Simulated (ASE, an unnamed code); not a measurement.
**How settings change the result for twisted Zr2CO2 MXene alternating trilayer, 27.80° (585 atoms)**

Aim: see how far forces, energy and gap of twisted Zr2CO2 MXene alternating trilayer, 27.80° (585 atoms) move when the settings change, and what each change costs. A setting counts as converged where the r.m.s. difference of forces stays under 1 % of the r.m.s. force.

Calculated with the unnamed code; Kohn-Sham DFT, PBE+D4, PAW (set soft_2), plane waves.

## (1) The starting structure

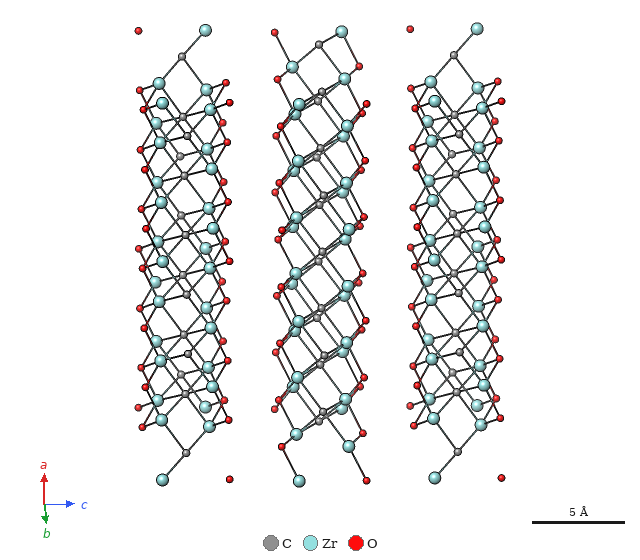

Start, viewed in part; carbon grey, zirconium light teal, oxygen red. Drawn is a slice 6 Å thick, seen along the normal of the ac plane. Bonds to atoms that aren't drawn are left out.

The cell holds 585 atoms: 117 C, 234 Zr and 234 O. Cell: a = 20.671 Å, b = 20.671 Å, c = 31.490 Å, α = 90.0°, β = 90.0°, γ = 120.0°. It derives from Zr2CO2 (Zr2CO2 MXene). Zr2CO2 MXene (a = 3.31 Å) under Zr2CO2 MXene (a = 3.31 Å), alternating trilayer, commensurate cell of 39 unit cells a layer, twist 27.80 deg; facing planes 2.88, 2.81 Å apart; 12 Å of vacuum; layers as built, displaced by a Gaussian of 0.01 Å. Regions: layer 1, 195 atoms (39 C, 78 Zr and 78 O); layer 2, 195 atoms (39 C, 78 Zr and 78 O); layer 3, 195 atoms (39 C, 78 Zr and 78 O). Vacuum lies along c.

What the set-up can't give: Beside vacuum, support functions can miss their usual error bounds without a warning.

## (2) Plane-wave single point

The first run fixes the reference, at a cutoff of 420 eV.

Input file input.yaml:

```yaml
crystal:
  lattice:
    - [20.6709, 0.0, 0.0]
    - [-10.33545, 17.90152, 0.0]
    - [0.0, 0.0, 31.49]
  atoms:
    - { symbol: C, position: [0.02667, 0.59061, 0.26358] }
    - { symbol: Zr, position: [0.10265, 0.69225, 0.30723] }
    - { symbol: Zr, position: [0.12859, 0.61465, 0.22003] }
    - { symbol: O, position: [0.12803, 0.61558, 0.33654] }
    - { symbol: O, position: [0.10232, 0.69246, 0.1908] }
    - { symbol: C, position: [0.0771, 0.77018, 0.26311] }
    - { symbol: Zr, position: [0.15505, 0.87285, 0.30669] }
    - { symbol: Zr, position: [0.17961, 0.79519, 0.22023] }
    - { symbol: O, position: [0.17925, 0.79503, 0.33703] }
    - { symbol: O, position: [0.15504, 0.87194, 0.19015] }
    - { symbol: C, position: [0.12744, 0.94811, 0.26396] }
    - { symbol: Zr, position: [0.20395, 0.05071, 0.30735] }
    - { symbol: Zr, position: [0.2315, 0.9751, 0.22032] }
    - { symbol: O, position: [0.23107, 0.97478, 0.33663] }
    - { symbol: O, position: [0.2048, 0.05151, 0.1907] }
    - { symbol: C, position: [0.9994, 0.00092, 0.26299] }
    - { symbol: Zr, position: [0.07636, 0.10142, 0.3069] }
    - { symbol: Zr, position: [0.103, 0.026, 0.22002] }
    - { symbol: O, position: [0.10228, 0.02604, 0.3367] }
    - { symbol: O, position: [0.07703, 0.10356, 0.18973] }
    - { symbol: C, position: [0.05085, 0.18032, 0.26329] }
    - { symbol: Zr, position: [0.12792, 0.28243, 0.30758] }
    - { symbol: Zr, position: [0.15421, 0.20532, 0.21978] }
    - { symbol: O, position: [0.1546, 0.20637, 0.33631] }
    - { symbol: O, position: [0.12879, 0.28221, 0.19024] }
    - { symbol: C, position: [0.10148, 0.35853, 0.26405] }
    - { symbol: Zr, position: [0.17896, 0.46081, 0.30737] }
    - { symbol: Zr, position: [0.20512, 0.38503, 0.21979] }
    - { symbol: O, position: [0.20468, 0.38485, 0.33593] }
    - { symbol: O, position: [0.17958, 0.46128, 0.19053] }
    - { symbol: C, position: [0.15326, 0.53818, 0.26424] }
    - { symbol: Zr, position: [0.23072, 0.64, 0.30747] }
    [... 547 atom lines left out ...]
    - { symbol: O, position: [0.99943, 0.33226, 0.66363] }
    - { symbol: C, position: [0.97403, 0.40926, 0.73658] }
    - { symbol: Zr, position: [0.05217, 0.51327, 0.77973] }
    - { symbol: Zr, position: [0.07753, 0.43703, 0.69286] }
    - { symbol: O, position: [0.07741, 0.43604, 0.80945] }
    - { symbol: O, position: [0.05117, 0.51322, 0.66298] }
kpoints:
  mp_grid: { grid: [3, 3, 1] }
hamiltonian:
  xc: pbe
  dispersion: d4
scf:
  occupations: { method: gaussian, width: 0.05 }
output:
  forces: true
  populations: intrinsic
  dos:
    method: { smearing: { sigma: 0.1 } }
    de: 0.1
    projected: { site_lists: { C: [C], O: [O], Zr: [Zr] } }
  eigenvalues: true
  write_density: true
  write_potential: true
  volumetric_format: npy
```

Started as:

```sh
dft run input.yaml --threads 32 --pin off --max-ram 143360MiB --backend cuda --events-out ev --progress --plain --runs-dir out
```

Numbers of over 12 decimals in the logs are rounded to 6 here.

The program printed:

```text
Engine: dft, aarch64-unknown-linux-gnu
Pseudopotentials: kind: paw
Pseudopotential: C, paw, valence charge 4, recommended cutoff 420 eV (normal), C.paw
Pseudopotential: Zr, paw, valence charge 12, recommended cutoff 420 eV (normal), Zr.paw
Pseudopotential: O, paw, valence charge 6, recommended cutoff 420 eV (normal), O.paw
[... 5 lines on functional and potentials left out ...]
device memory: the entry about to start is reckoned to put 182.0 GiB on a device that reports 182.5 GiB free
GPU FFT provider: cuFFT
GPU libraries: cuBLAS 13.8.1, cuFFT 12.4.0, cuSOLVER 12.3.2
GPU matrix products: emulated (plane waves: as basis.precision tells), large ones in fixed point in workspaces of 1.00 GiB
Crystal: 585 atoms, lattice volume = 11652.576 Å³
Basis set: ecut = 420 eV, 227829 PW (Γ), exchange–correlation on 288×288×432 points (8 copies of the dense FFT grid, shifted against one another)
Bands: 2925, of which v1, the nominal top of the filled ones, is band 2340 counted from 1 (2339 counted from 0)
Symmetry: 1 space group operations
Space group: P1 (ITA 1), of the structure as read, at distance tolerance 2.3e-4 Å
k-points: 5 of 9 (time reversal used)
[... 7 lines on functional and potentials left out ...]
Initial density: superposition of atomic densities (neutral atoms: chi_scale 0, normalization atom), corrected by the library's trained network
Initial wavefunctions: pseudopotential atomic-orbital guess
GPU buffer pool allocated for 4478976 grid points (all kernels)
GPU transforms: local potential and band sums: pruned to the plane-wave sphere, on 144×144×216
GPU projectors: on the FFT box's points about the atoms, with room for 3990519 of them (8 bands a pass); a geometry past the room, sums that fail their trial, or a want of GPU memory keeps the tables, and a block in half precision can take them where they are the faster
Functional: x = pbe(κ = 0.804, μ = 0.219515), c = pbe(β = 0.066725)
SCF iter   1: F=—  HF=-1141978.851567 eV  |F-HF|=—  |Δ(HF+E_count)|=         —  Δρ=4.97e-3  dr2=4.86e0  ethr=1.77e-3  ⟨swp⟩=8.0  Hψ=65474  notcnv=0  defer=1895
preconditioner: auto → Resta (q_TF=auto, 2.343 Å⁻¹)  ε∞=2.9  [insulator: Δε(μ)=1.073 eV  Ē_g=16.328 eV  σ=0.050 eV  W_gap=1.00  n_scr=2548 (ndim 8)  ℏωp=22.3 eV  f_vac=0.337  D(μ)=0.00/eV (n_scr^D=0)  ε∞_Penn≈2.9  vacuum switching on, ρ_ref=1.9e-2 e/Å³]
SCF iter   2: F=—  HF=-1141978.137086 eV  |F-HF|=—  |Δ(HF+E_count)|=   7.14e-1  Δρ=2.84e-3  dr2=1.34e0  ethr=1.04e-4  ⟨swp⟩=2.0  Hψ=22785  notcnv=0  defer=2806
SCF iter   3: F=—  HF=-1141977.986339 eV  |F-HF|=—  |Δ(HF+E_count)|=   1.51e-1  Δρ=1.32e-3  dr2=2.56e-1  ethr=2.86e-5  ⟨swp⟩=3.0  Hψ=24480  notcnv=0  defer=2678
SCF iter   4: F=—  HF=-1141978.006379 eV  |F-HF|=—  |Δ(HF+E_count)|=   2.00e-2  Δρ=8.29e-4  dr2=2.12e-1  ethr=5.46e-6  ⟨swp⟩=3.0  Hψ=17766  notcnv=0  defer=2678
SCF iter   5: F=—  HF=-1141978.003395 eV  |F-HF|=—  |Δ(HF+E_count)|=   2.98e-3  Δρ=2.03e-4  dr2=5.87e-3  ethr=4.53e-6  ⟨swp⟩=2.2  Hψ=17020  notcnv=0  defer=2678
SCF iter   6: F=—  HF=-1141977.988509 eV  |F-HF|=—  |Δ(HF+E_count)|=   1.49e-2  Δρ=1.01e-4  dr2=6.67e-4  ethr=1.25e-7  ⟨swp⟩=3.0  Hψ=23013  notcnv=0  defer=2678
SCF iter   7: F=—  HF=-1141978.010521 eV  |F-HF|=—  |Δ(HF+E_count)|=   2.20e-2  Δρ=3.95e-5  dr2=3.55e-4  ethr=1.42e-8  ⟨swp⟩=2.0  Hψ=25199  notcnv=0  defer=2793
SCF iter   8: F=—  HF=-1141978.010505 eV  |F-HF|=—  |Δ(HF+E_count)|=   1.64e-5  Δρ=1.72e-5  dr2=3.51e-5  ethr=7.59e-9  ⟨swp⟩=2.4  Hψ=17708  notcnv=0  defer=2793
SCF iter   9: F=—  HF=-1141978.010396 eV  |F-HF|=—  |Δ(HF+E_count)|=   1.08e-4  Δρ=5.66e-6  dr2=7.69e-6  ethr=7.50e-10  ⟨swp⟩=3.0  Hψ=23528  notcnv=0  defer=2793
SCF iter  10: F=—  HF=-1141978.010398 eV  |F-HF|=—  |Δ(HF+E_count)|=   1.27e-6  Δρ=3.74e-6  dr2=2.79e-6  ethr=1.64e-10  ⟨swp⟩=2.0  Hψ=21637  notcnv=0  defer=2793
SCF iter  11: F=—  HF=-1141978.010398 eV  |F-HF|=—  |Δ(HF+E_count)|=   1.24e-7  Δρ=9.99e-7  dr2=1.94e-7  ethr=5.97e-11  ⟨swp⟩=2.0  Hψ=17734  notcnv=0  defer=2793
SCF iter  12: F=—  HF=-1141978.010398 eV  |F-HF|=—  |Δ(HF+E_count)|=   1.82e-8  Δρ=7.93e-7  dr2=2.25e-7  ethr=2.14e-12  ⟨swp⟩=22.6  Hψ=140508  notcnv=0
SCF iter  13: F=-1141978.010398 eV  HF=-1141978.010398 eV  |F-HF|=3.75e-8  |Δ(HF+E_count)|=   1.09e-8  Δρ=4.39e-7  dr2=4.79e-8  ethr=2.14e-12  ⟨swp⟩=7.0  Hψ=84357  notcnv=0
SCF 1 converged in 13 iterations: F = -1141978.010398 eV  dr2 = 4.79e-8
  greatest PAW one-centre occupation: 0.995 electrons in one spin orbital (limit 2), on the Zr atom at site 136 (counted from 0), in its partial waves of l = 0
WARN: The output density's exchange-correlation potential varies sharply where the density is thin. Do not read a vacuum level from v_tot or v_xc, or from such a field of the output density. On a cell that repeats whose density bears no net charge and no dipole along the vacuum's axis use v_es (v_loc + v_h of the components); [...]
SCF converged after 13 iterations
Free energy (F): -1141978.010398 eV
Harris-Foulkes:  -1141978.010398 eV  (|F-HF|=3.75e-8)
Internal energy: -1141978.010398 eV  (E = F + TS)
E sigma→0 (E₀):  -1141978.010398 eV
Fermi energy:    6.490277 eV
--- Per-component energies (eV) ---
  E_band       = -49578.646719
  E_kinetic    = 129666.759418
  E_local      = -2917268.901513  (includes V_loc(G=0)·N_el)
  E_nonlocal   = 32239.447829
  E_hartree    = 1403736.893048
  E_xc         = -61130.342743
  E_vxc        = -74204.194378  (∫ρ·V_xc dr)
  E_paw        = -739492.793661  (= ΣΔE_a)
  E_vpaw       = -27486.308563  (= ΣTr[D̂ρ^β])
  E_aug_tail   = 0.578323  (compensation charges beyond the density's cutoff)
  E_ewald      = 1010374.880057
  E_disp       = -104.531155  (pairwise vdW)
  E_smearing   = -0.000000  (= −TS)
  E_closure    = -0.000000  (closes the sum)
  Σ components = -1141978.010398   (vs F -1141978.010398, Δ=0.00e0)
--- Forces (eV/Å), atoms counted from 1 ---
[... 585 lines of forces left out ...]
  max |Σ_I F_I| component: 1.32e-5 eV/Å
--- Band table (eV; the first three rows and the last of 5) ---
--- intrinsic populations: 585 sites ---
  site symbol       q [e]
[... 585 lines, one an atom, left out ...]
  spilling = -0.000000 (of n_electrons = 4680.000000)
```

The job ended after 5.3 min (1 × NVIDIA GB200 with 32 threads of Arm Neoverse V2, shared host; peak memory 16 GiB).

That memory is the host's; the program planned up to 182 GiB on the GPU. Forces of this run were stored rounded, and per-atom blocks of the log weren't kept.

The program notes that it cut back its work space to fit the memory limit and the exchange-correlation potential is rough where the density is thin.

Numbers from this run:

* free energy: -1141978.0104 eV
* free energy per atom: -1952.0992 eV/atom
* SCF cycles: 13
* r.m.s. force component: 0.3192 eV/Å
* longest force: 1.12 eV/Å
* Fermi energy: 6.49 eV
* gap (highest filled to lowest empty level): 1.005 eV
* potential in mid-vacuum, over the Fermi level: 5.096 eV
* potential 4.5 Å over the upper face: 5.093 eV
* potential 4.5 Å under the lower face: 5.1 eV

The r.m.s. force component of 0.32 eV/Å sets the scale for the differences below.

## (3) K-mesh 4×4×1

A denser mesh tests the sampling of the Brillouin zone.

input.yaml, the sections that differ from step 2:

```yaml
kpoints:
  mp_grid: { grid: [4, 4, 1] }
output:
  forces: true
  populations: true
  dos:
    method: { smearing: { sigma: 0.15 } }
    de: 0.1
    projected: { site_lists: { C: [C], O: [O], Zr: [Zr] } }
  eigenvalues: true
# crystal, hamiltonian, scf: as in step 2
```

The program printed:

```text
Engine: dft, aarch64-unknown-linux-gnu
Pseudopotentials: kind: paw
Pseudopotential: C, paw, valence charge 4, recommended cutoff 420 eV (normal), C.paw
Pseudopotential: Zr, paw, valence charge 12, recommended cutoff 420 eV (normal), Zr.paw
Pseudopotential: O, paw, valence charge 6, recommended cutoff 420 eV (normal), O.paw
[... 5 lines on functional and potentials left out ...]
name one with --spill-dir DIR, on a local disk that has 49.64 GiB free on top of a fifth of its size, which is kept free (a 1 TiB disk: 254.44 GiB free)
with nothing else changed it takes a maximum of at least 153.07 GiB, with nothing to spare, and 168.38 GiB leaves up to a tenth: --max-ram 168.38GiB where that set the maximum, else more of the term that did, and with no share typed, where 168.38 GiB is over 0.88 of the host's memory or its container's limit, [...]
```

It took 22 s on 1 × NVIDIA GB200 with 32 threads; peak memory 1.3 GiB.

That memory is the host's.

The run ended with an error.

## (4) K-mesh 4×4×1

Large cells are often run on few k-points; this run checks whether the reference had enough. Besides, the exchange-correlation grid changes.

input.yaml, as its differences from that of step 3:

```diff
@@ -22 +22,3 @@
   eigenvalues: true
+basis:
+  xc_grid: 1
```

The program printed:

```text
Engine: dft, aarch64-unknown-linux-gnu
Pseudopotentials: kind: paw
Pseudopotential: C, paw, valence charge 4, recommended cutoff 420 eV (normal), C.paw
Pseudopotential: Zr, paw, valence charge 12, recommended cutoff 420 eV (normal), Zr.paw
Pseudopotential: O, paw, valence charge 6, recommended cutoff 420 eV (normal), O.paw
Functional definition: PBE
  parameter kappa = 0.804
  parameter beta = 0.066725
  exchange = pbe_x(kappa = kappa, mu = beta*pi^2/3)
  correlation = pbe_c(beta = beta)
name one with --spill-dir DIR, on a local disk that has 49.64 GiB free on top of a fifth of its size, which is kept free (a 1 TiB disk: 254.44 GiB free)
with nothing else changed it takes a maximum of at least 152.47 GiB, with nothing to spare, and 167.71 GiB leaves up to a tenth: --max-ram 167.71GiB where that set the maximum, else more of the term that did, and with no share typed, where 167.71 GiB is over 0.88 of the host's memory or its container's limit, [...]
```

Elapsed: 10 s, on 1 × NVIDIA GB200 with 32 threads; peak memory 1.3 GiB.

That memory is the host's.

The run ended with an error.

## (5) Support functions high

The cell is solved in localised support functions. Besides, the program derives a nominal cutoff of 631 eV for this run, against the reference's 420.

This step: Kohn-Sham DFT, PBE+D4, PAW (set soft_2), localised support functions (high) (unnamed code).

input.yaml, the sections that differ from step 4:

```yaml
kpoints:
  mp_grid: { grid: [3, 3, 1] }
scf:
  occupations: { method: gaussian, width: 0.05 }
  eigensolver: { kind: { support_functions: { accuracy: high } } }
  mixing: { beta: 0.2 }
  max_iter: 150
output:
  forces: true
  eigenvalues: true
# crystal, hamiltonian: as in step 4
# basis: removed
```

The program printed:

```text
Warning: scf.eigensolver.kind.support_functions: disabling space-group detection — the functions' gradient is summed over unrotated k-points, so no spatial operation reduces the k-mesh or symmetrises the density; time reversal is kept, so that k and −k are solved as one point where they differ and the mesh holds both, and exact exchange and, on two spinor components, a DFT+U term hold to it where the run has them: [...]
Warning: basis.ecutwfc = 631 eV, auto-derived: no grid that the accuracy of the support functions lays serves the files at the lower one that their records recommend; a deck with other species or settings can derive another value
settings of this run that can trade accuracy for cost: scf.eigensolver.kind.support_functions [...]
[...]
GPU FFT provider: cuFFT
GPU libraries: cuBLAS 13.8.1, cuFFT 12.4.0, cuSOLVER 12.3.2
[...]
Crystal: 585 atoms, lattice volume = 11652.576 Å³
Basis set: ecut = 631 eV, 419415 PW (Γ), exchange–correlation on 432×432×640 points (8 copies of the dense FFT grid, shifted against one another)
Bands: 2808, of which v1, the nominal top of the filled ones, is band 2340 counted from 1 (2339 counted from 0)
Symmetry: 1 space group operations
k-points: 5 of 9 (time reversal used)
[...]
GPU buffer pool allocated for 14929920 grid points (all kernels)
[...]
SCF iter   1: F=—  HF=-1142501.004765 eV  |F-HF|=—  |Δ(HF+E_count)|=         —  Δρ=1.47e-1  dr2=3.15e3  ethr=1.00e-1
[...]
SCF iter  20: F=—  HF=-1141980.229639 eV  |F-HF|=—  |Δ(HF+E_count)|=   1.46e-3  Δρ=4.05e-6  dr2=1.64e-6  ethr=7.40e-11  κ⁻¹=5.6e-6(r=7)
SCF iter  21: F=-1141980.230960 eV  HF=-1141980.230960 eV  |F-HF|=1.95e-7  |Δ(HF+E_count)|=   1.32e-3  Δρ=2.37e-6  dr2=8.53e-7  ethr=3.51e-11
SCF 1 converged in 21 iterations: F = -1141980.263966 eV  dr2 = 8.53e-7
[...]
SCF converged after 21 iterations
Stability not checked: this state was not tested for a lower state beside it, because the mixer in use, unlike msr1, does not test its closes by its own steps (another_mixer; see scf.mixing.algorithm and scf.lower_state_search)
Free energy (F): -1141980.263966 eV
[...]
Internal energy: -1141980.263966 eV  (E = F + TS)
E sigma→0 (E₀):  -1141980.263966 eV
Fermi energy:    6.490522 eV
[...]
Σ components = -1141980.263966   (vs F -1141980.263966, Δ=0.00e0)
--- Forces (eV/Å), atoms counted from 1 ---
[... 585 lines of forces left out ...]
  max |Σ_I F_I| component: 1.85e-3 eV/Å
--- Band table (eV; the first three rows and the last of 5) ---
```

The job ended after 3.4 min (1 × NVIDIA GB200 with 32 threads; peak memory 8.4 GiB).

That memory is the host's; the program planned up to 109 GiB on the GPU.

The program notes that the band table was not solved further than the SCF left it, the correction for the support functions is uncertain and it switched symmetry off.

Keys that differ from the reference: support_functions.accuracy = "high", scf.max_iter = 150 and scf.mixing.beta = 0.2.

Forces differ from the reference by 1.2 meV/Å r.m.s., 0.37 % of their size, within a tolerance of 1 %; the energy by -3.9 meV/atom.

## (6) Γ point alone

Γ alone is the cheapest sampling; it is sound only if the cell is large enough.

This step: Kohn-Sham DFT, PBE+D4, PAW (set soft_2), plane waves (unnamed code).

input.yaml, the sections that differ from step 5:

```yaml
kpoints:
  mp_grid: { grid: [1, 1, 1] }
scf:
  occupations: { method: gaussian, width: 0.05 }
output:
  forces: true
  populations: intrinsic
  dos:
    method: { smearing: { sigma: 0.08 } }
    de: 0.1
    projected: { site_lists: { C: [C], O: [O], Zr: [Zr] } }
  eigenvalues: true
# crystal, hamiltonian: as in step 5
```

The program printed:

```text
[...]
GPU FFT provider: cuFFT
GPU libraries: cuBLAS 13.8.1, cuFFT 12.4.0, cuSOLVER 12.3.2
[...]
Crystal: 585 atoms, lattice volume = 11652.576 Å³
Basis set: ecut = 420 eV, 227829 PW (Γ), exchange–correlation on 288×288×432 points (8 copies of the dense FFT grid, shifted against one another)
Bands: 2925, of which v1, the nominal top of the filled ones, is band 2340 counted from 1 (2339 counted from 0)
Symmetry: 1 space group operations
[...]
k-points: 1
[...]
GPU buffer pool allocated for 4478976 grid points (all kernels)
[...]
SCF iter   1: F=—  HF=-1141978.641629 eV  |F-HF|=—  |Δ(HF+E_count)|=         —  Δρ=5.00e-3  dr2=4.95e0  ethr=1.77e-3  ⟨swp⟩=8.0  Hψ=13133  notcnv=0  defer=354
[...]
SCF iter  13: F=-1141977.783150 eV  HF=-1141977.783150 eV  |F-HF|=2.49e-8  |Δ(HF+E_count)|=   8.48e-8  Δρ=3.88e-7  dr2=3.46e-8  ethr=2.14e-12  ⟨swp⟩=2.0  Hψ=6690  notcnv=0
SCF 1 converged in 13 iterations: F = -1141977.783150 eV  dr2 = 3.46e-8
[...]
SCF converged after 13 iterations
Free energy (F): -1141977.783150 eV
[...]
Internal energy: -1141977.783150 eV  (E = F + TS)
E sigma→0 (E₀):  -1141977.783150 eV
Fermi energy:    6.510970 eV
[...]
--- Forces (eV/Å), atoms counted from 1 ---
[... 585 lines of forces left out ...]
  max |Σ_I F_I| component: 1.03e-5 eV/Å
--- Band table (eV) ---
[... left out ...]
--- intrinsic populations: 585 sites ---
  site symbol       q [e]
[... 585 lines, one an atom, left out ...]
  spilling = -0.000000 (of n_electrons = 4680.000000)
```

Elapsed: 23 s, on 1 × NVIDIA GB200 with 32 threads; peak memory 8.5 GiB.

That memory is the host's; the program planned up to 71.2 GiB on the GPU.

Forces differ from the reference by 1.7 meV/Å r.m.s., 0.54 % of their size, within a tolerance of 1 %; the energy by +0.39 meV/atom and the gap by +0.036 eV. The setting is coarser than the default on purpose.

(Part 1 of 2 ends here.)

[Logs are printed without paths, hosts, clocks, repeated set-up lines and the standing remarks that a program may print on its own settings, such as how far it seeks lower states.]

[Hosts, paths, dates, database ids (printed as entryN), source tags and the programs' standing remarks are cut or masked in the printed files.]
